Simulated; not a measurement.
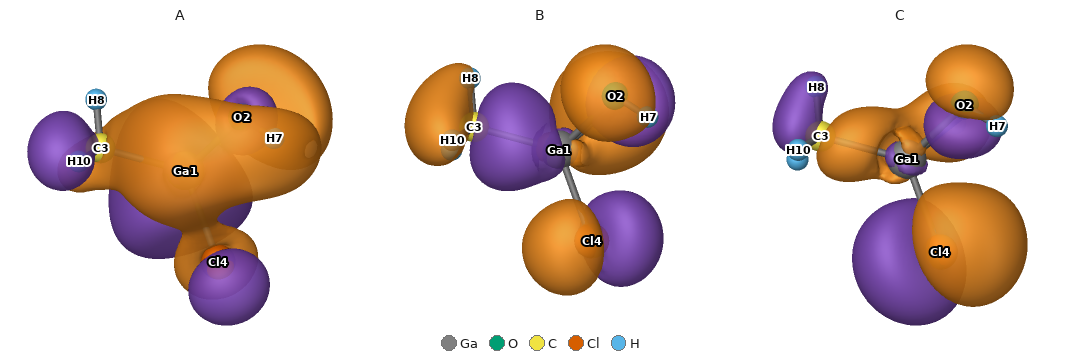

CH6ClGaO. Three frontier orbitals at ±0.06 Å⁻³ᐟ² (orange and purple are the two phases), in no order.

A transition-state structure; geometry: PBE0-D4/def2-TZVP.

All numbers below come from RKS PBE0-D4/def2-TZVPP.

| atom | x (Å) | y (Å) | z (Å) |
| --- | --- | --- | --- |
| Ga | -0.4253 | 0.1673 | -0.0840 |
| O | 0.7980 | 1.1940 | -1.1965 |
| C | 0.1969 | -1.4942 | 0.7091 |
| Cl | -2.4247 | 0.5058 | -0.8206 |
| H | 0.4930 | 1.7605 | -0.0623 |
| H | 0.0442 | 1.6874 | 0.8286 |
| H | 0.3765 | 1.6285 | -1.9456 |
| H | 1.2412 | -1.4003 | 1.0081 |
| H | -0.4059 | -1.7467 | 1.5824 |
| H | 0.1060 | -2.3023 | -0.0192 |

Order the three orbitals by energy and name them.

Answer. C is the HOMO−1 (−8.72 eV). Its weight (Hirshfeld) is mainly on Cl4 (about 70 %), O2 (about 15 %) and Ga1 (about 10 %); largely a lone pair of Cl4. B is the HOMO (−8.12 eV). It lies mainly on O2 (about 25 %), H6 (about 20 %), Cl4 (about 15 %), C3 (about 15 %) and Ga1 (about 10 %). A is the LUMO (−0.34 eV). By Hirshfeld shares it lies mainly on Ga1 (about 45 %), H5 (about 10 %), H6 (about 10 %), Cl4 (about 10 %), C3 (about 5 %) and O2 (about 5 %).

What is the HOMO–LUMO gap?

Answer. 7.78 eV between the orbital energies.

The PBE0-D4/def2-TZVPP run behind this (10 atoms in its input) took 1.3 s on 8 threads of Intel Xeon 6975P-C. The command was `dft run in.yaml --threads 8 --pin off --events-out ev --progress --plain --max-ram 19148MiB`. The host was shared, and the program was a development build.
